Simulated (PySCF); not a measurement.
Input

```
{"job": {"kind": "nmr", "xc": "PBE0", "basis": "pcSseg-1"}, "charge": 0, "multiplicity": 1}
N     -0.161152    -2.272859    -0.315148
Si    -0.797528    -1.332116     0.992396
Si    -2.663357    -0.278119     0.064444
Si    -1.950236     1.830198    -0.657050
Si     0.030761     2.325125     0.488781
Si     0.798717     0.323518     1.409321
O      2.186211    -0.093649     0.637042
Si     3.128705    -0.637757    -0.546917
H      0.802545    -2.564114    -0.281700
H     -0.716099    -2.997867    -0.740122
H     -1.102490    -2.181252     2.172644
H     -3.348849    -1.052992    -0.980767
H     -3.715682    -0.130769     1.083552
H     -2.970166     2.874736    -0.485722
H     -1.733415     1.833855    -2.112971
H      0.999837     3.042338    -0.354645
H     -0.252657     3.297713     1.560124
H      1.306060     0.396991     2.789131
H      4.277566     0.261160    -0.595209
H      2.361641    -0.622897    -1.792521
H      3.510669    -2.004300    -0.180433
```

Command:

```sh
OMP_NUM_THREADS=1 python probes_run.py task.json out
```

Geometry: GFN2-xTB.

Computed with PBE0/pcSseg-1, SCF density, gas phase, non-relativistic (PySCF 2.14.0).

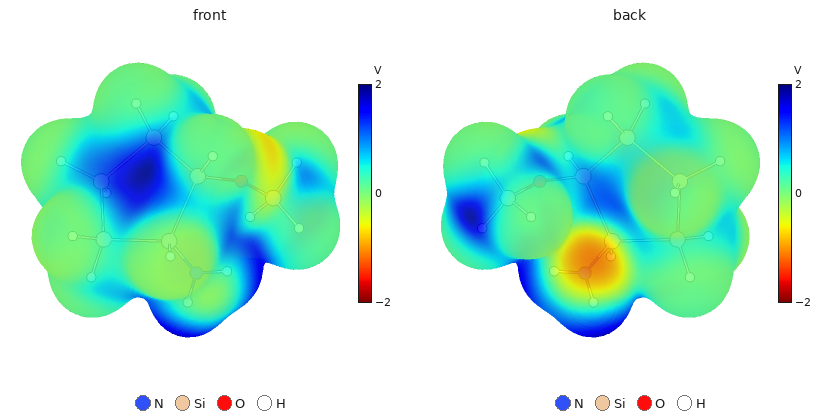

H13NOSi6. The electrostatic potential painted on the density surface at 0.002 e/bohr³, seen from the front and from behind; the colour scale runs from red (negative) to blue (positive).

Where is the surface potential most negative and most positive?

Answer. The most negative region (about −1.0 V) lies over N1, the most positive (about +1.8 V) over Si2, Si6, Si8 and H10. N1 is a likely acceptor of a hydrogen bond.

What dipole moment does the calculation give?

Answer. Its dipole moment is 1.55 D.

The PBE0/pcSseg-1 NMR shielding run behind this (21 atoms in its input) took 77 s of wall time on one thread of Arm Neoverse V2, with a peak memory of 1.2 GiB. The host was shared, so the time is rough.
